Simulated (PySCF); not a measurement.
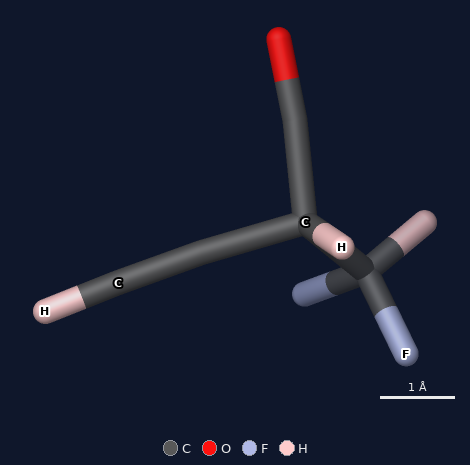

Figure 1. The input geometry (stick view, seen at a tilt). Bond lengths as drawn: C–C 1.20 to 1.60 Å, C–F 1.33 Å, C–H 1.06 to 1.11 Å and C–O 1.12 Å.

C₅H₃F₂O (charge +1): NMR shielding calculation

C₅H₃F₂O, charge +1, computed with GIAO PBE0/pcSseg-1 NMR shielding, non-relativistic, gas phase (PySCF 2.14.0).

The geometry comes from this level: GFN2-xTB, NEB image 6 of 0 to 8. It belongs to a series of runs on one base structure; here: NEB image 6 of 0 to 8. Figures and captions count atoms from 1; the log counts them from 0 in places.

## Input file
```
{"job": {"kind": "nmr", "xc": "PBE0", "basis": "pcSseg-1", "pop": false}, "charge": 1, "multiplicity": 1}
C      0.855400     2.163400    -0.232700
C      0.650700     0.984500    -0.173900
C      0.366800    -0.455000    -0.012500
C      0.446100    -0.878400    -1.335700
O      0.533500    -1.116200    -2.423900
C     -1.009500    -0.743400     0.756100
F     -1.827300     0.286800     0.588100
F     -0.721400    -0.860000     2.046200
H      1.051000     3.201200    -0.248700
H      1.158000    -0.914000     0.607500
H     -1.498000    -1.666400     0.403500
```

The first line tells a small driver script what to run in PySCF; the rest is the geometry in Å.

Launched with:
```bash
OMP_NUM_THREADS=1 python <driver script> task.json out
```

## What the program printed
```
coarse grid: 10552 points
cycle   1  E = -465.9725483403  dE =  1.915e+00  |g| = 1.056e+00  |ddm| = 3.219e+00
cycle   2  E = -465.1556935571  dE =  8.169e-01  |g| = 2.360e+00  |ddm| = 2.318e+00
cycle   3  E = -466.1860260609  dE = -1.030e+00  |g| = 3.147e-01  |ddm| = 1.514e+00
cycle   4  E = -466.2024253627  dE = -1.640e-02  |g| = 1.237e-01  |ddm| = 2.552e-01
cycle   5  E = -466.2050784413  dE = -2.653e-03  |g| = 1.989e-02  |ddm| = 6.987e-02
cycle   6  E = -466.2051442916  dE = -6.585e-05  |g| = 6.332e-03  |ddm| = 1.861e-02
cycle   7  E = -466.2051516613  dE = -7.370e-06  |g| = 3.453e-03  |ddm| = 6.479e-03
cycle   8  E = -466.2051542742  dE = -2.613e-06  |g| = 7.541e-04  |ddm| = 2.334e-03
final grid: 106576 points
cycle   9  E = -466.2786611587  dE = -1.579e-05  |g| = 1.305e-02  |ddm| = 3.828e-02
cycle  10  E = -466.2785324736  dE =  1.287e-04  |g| = 2.965e-02  |ddm| = 2.189e-02
cycle  11  E = -466.2786920694  dE = -1.596e-04  |g| = 2.204e-03  |ddm| = 1.497e-02
cycle  12  E = -466.2786931108  dE = -1.041e-06  |g| = 5.865e-04  |ddm| = 1.815e-03
cycle  13  E = -466.2786931739  dE = -6.312e-08  |g| = 2.798e-04  |ddm| = 5.180e-04
cycle  14  E = -466.2786931916  dE = -1.764e-08  |g| = 6.580e-05  |ddm| = 2.049e-04
cycle  15  E = -466.2786931923  dE = -7.049e-10  |g| = 1.625e-05  |ddm| = 5.054e-05
```

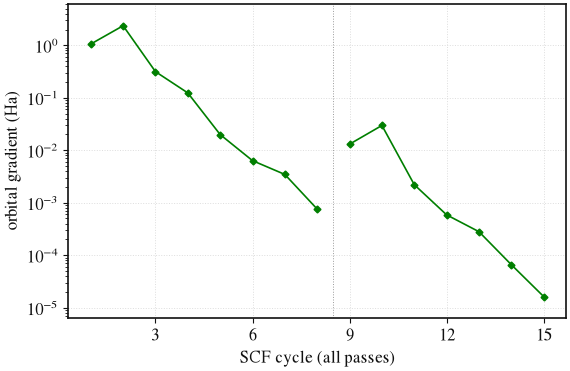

Figure 2. Convergence of the self-consistent field: orbital gradient against the SCF cycle. The dotted line marks the change from a coarse to the final integration grid. The first 8 cycles use a coarse grid, the final grid takes over at cycle 9, and the field converges after 15 cycles in all.

```
converged SCF energy = -466.2786931923

GIAO shielding tensors (ppm)
atom      isotropic    diamagn.    paramagn.     s11        s22        s33       span
  0 C       74.174     253.565    -179.391    -13.194      7.846    227.870    241.064
  1 C      130.794     266.758    -135.964     38.521     66.485    287.376    248.855
  2 C      158.150     245.078     -86.928    145.476    153.973    175.000     29.524
  3 C       29.472     262.332    -232.860    -88.846    -79.626    256.887    345.733
  4 O      -39.471     394.755    -434.225   -222.505   -143.590    247.684    470.189
  5 C       70.724     232.078    -161.355     50.744     68.615     92.812     42.068
  6 F      272.775     470.684    -197.910    188.249    289.885    340.190    151.941
  7 F      271.024     467.543    -196.519    157.026    298.900    357.146    200.120
  8 H       27.726      31.504      -3.778     22.987     23.227     36.963     13.977
  9 H       25.789      24.650       1.140     22.800     23.577     30.992      8.192
 10 H       24.745      24.904      -0.159     22.289     23.557     28.390      6.101
```

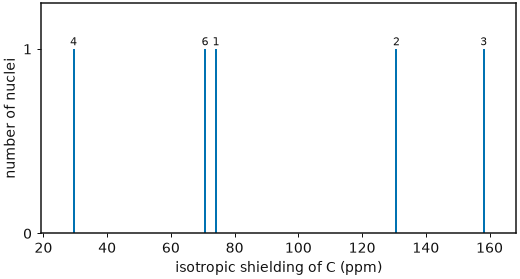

Figure 3. Isotropic shieldings of the carbon nuclei in this fixed geometry, labelled by atom number; shielding grows to the right, so chemical shift grows to the left. The least shielded is C4 (29.5 ppm), the most shielded C3 (158.1 ppm).

## Results in brief

| quantity | value |
| --- | --- |
| outcome | converged |
| total energy | −466.278693 hartree |
| HOMO | −13.77 eV |
| LUMO | −8.45 eV |
| isotropic shielding, C | 29.5 to 158.1 ppm |
| isotropic shielding, O | −39.5 ppm |
| isotropic shielding, F | 271.0 to 272.8 ppm |
| isotropic shielding, H | 24.7 to 27.7 ppm |
| hardware | 1 CPU thread, shared host |
| wall time | 42 s |
| peak memory | 0.75 GiB |

Hardware: one thread of Intel Xeon at 2.5 GHz. The machine was shared with other jobs.
